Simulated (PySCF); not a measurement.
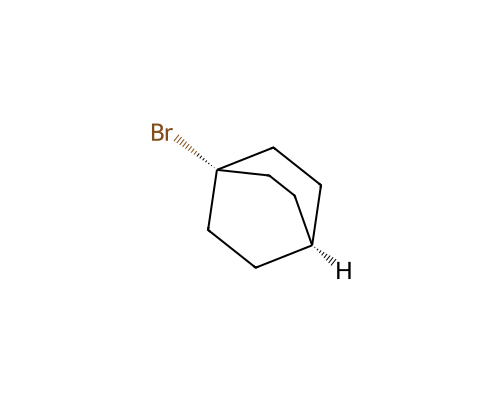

2D structure.

Write the SMILES.

BrC12CCC(CC1)CC2

Give the formula, hydrogens included.

C8H13Br.

More results for the same structure follow; atom numbers are the same in all pictures, views and colours differ. The geometry was computed by an optimisation with GFN2-xTB. No frequency run is at hand to confirm it as a minimum.

### NMR shielding

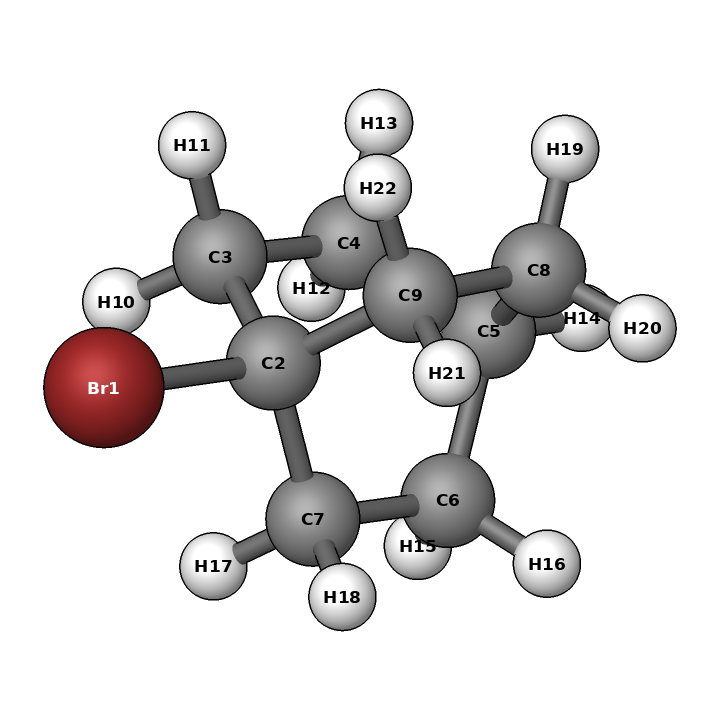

No frequency run is at hand to confirm it as a minimum. Method: GIAO PBE0/pcSseg-1 NMR shielding, non-relativistic, gas phase (PySCF 2.14.0). Principal shieldings σ11 ≤ σ22 ≤ σ33, span Ω = σ33 − σ11, skew κ = 3(σiso − σ22)/Ω.

Which C atom has the most anisotropic shielding?

C2, with a span of 93 ppm.

Give the shielding tensors of the C atoms.

| atom | σ11 | σ22 | σ33 | σiso | Ω | κ |
| --- | --- | --- | --- | --- | --- | --- |
| C2 | 77.3 | 77.6 | 170.5 | 108.5 | 93.2 | 0.99 |
| C3, C7, C9 | 131.9 | 139.8 | 167.3 | 146.3 | 35.4 | 0.55 |
| C4, C6, C8 | 146.7 | 150.2 | 165.8 | 154.2 | 19.1 | 0.64 |
| C5 | 157.8 | 157.8 | 165.9 | 160.5 | 8.1 | 0.99 |

Shieldings and span in ppm.

### Electronic properties

No frequency run is at hand to confirm it as a minimum. Level of theory: PBE0/pcSseg-1, gas phase (PySCF 2.14.0).

What does the calculation give?

- dipole moment: 2.65 D
- HOMO energy (Kohn–Sham orbital): −7.60 eV
- LUMO energy (Kohn–Sham orbital): −0.03 eV
- HOMO–LUMO gap: 7.56 eV

### Charges

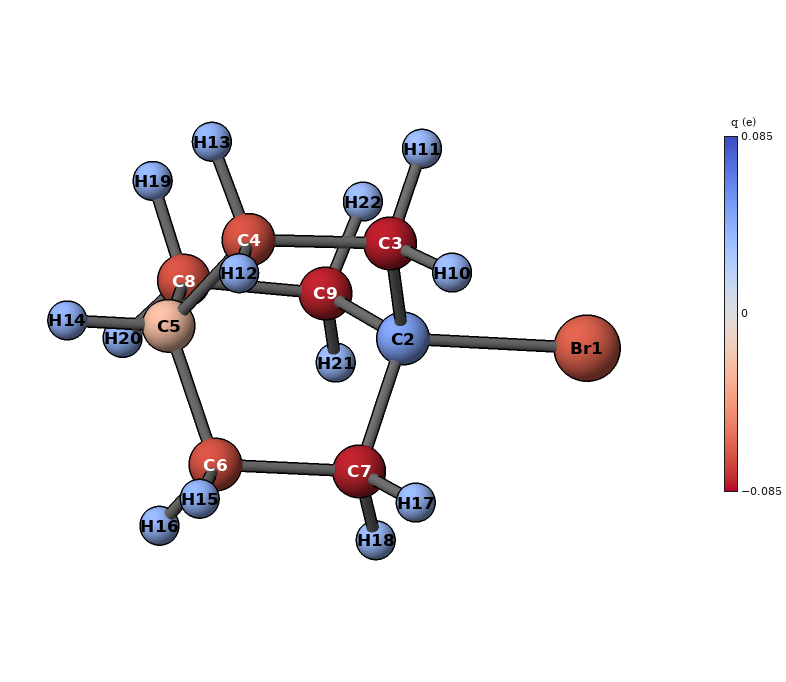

Atoms are coloured by their Hirshfeld charges. No frequency run is at hand to confirm it as a minimum. Method: PBE0/pcSseg-1, gas phase (PySCF 2.14.0).

Which atom carries the highest charge (most positive or least negative)?

C2 (0.05 e).

And the lowest?

C3, C7, C9 (−0.08 e).

List the Hirshfeld charges.

```tsv
atom	value (e)
Br1	−0.06
C2	0.05
C3	−0.08
C4	−0.07
C5	−0.02
C6	−0.07
C7	−0.08
C8	−0.07
C9	−0.08
H10	0.04
H11	0.04
H12	0.04
H13	0.04
H14	0.04
H15	0.04
H16	0.04
H17	0.04
H18	0.04
H19	0.04
H20	0.04
H21	0.04
H22	0.04
```

The geometry is semi-empirical. Around Br such bond lengths and angles can be off by a tenth of an ångström or more and by several degrees, and values that hang on the shape move with them.

Timing: the PBE0/pcSseg-1 NMR shielding run behind this (22 atoms in its input) needed 53 s (wall time) on one thread (processor not recorded).
